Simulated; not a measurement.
# O vacancy in SiO₂: how the atoms around it move

An O vacancy in SiO₂, a crystal with space group P4₂/mnm: charge state −1, in a supercell of 95 atoms whose total spin moment was set to 1 μB. The atoms were relaxed with r²SCAN.

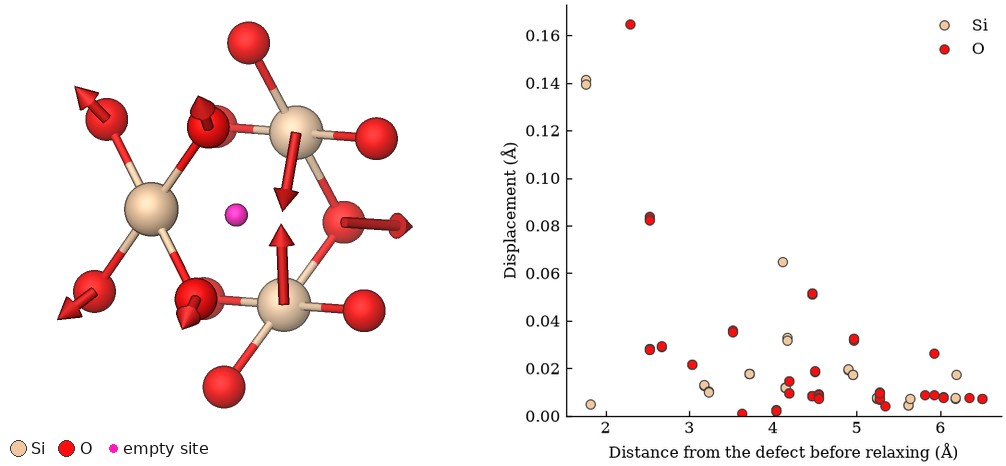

Left: the surroundings of the defect before relaxing, with arrows 9 times as long as the displacements. Right: how far each atom moves.

The nearest neighbours of the empty site are three Si. Their distance from it shrinks from 1.78 to 1.70 Å on average. The largest displacement is 0.16 Å; beyond 5.0 Å, half the shortest distance between a defect and its periodic image, no atom moves by more than 0.03 Å.

Cost of the run (relaxation of atoms, r2SCAN, spin-polarised, Si32O63, 95 atoms, charge -1, k-mesh 1×1×1, cutoff 500 eV): 4.4 min of wall time on 8 threads of Arm Neoverse V2, shared host.
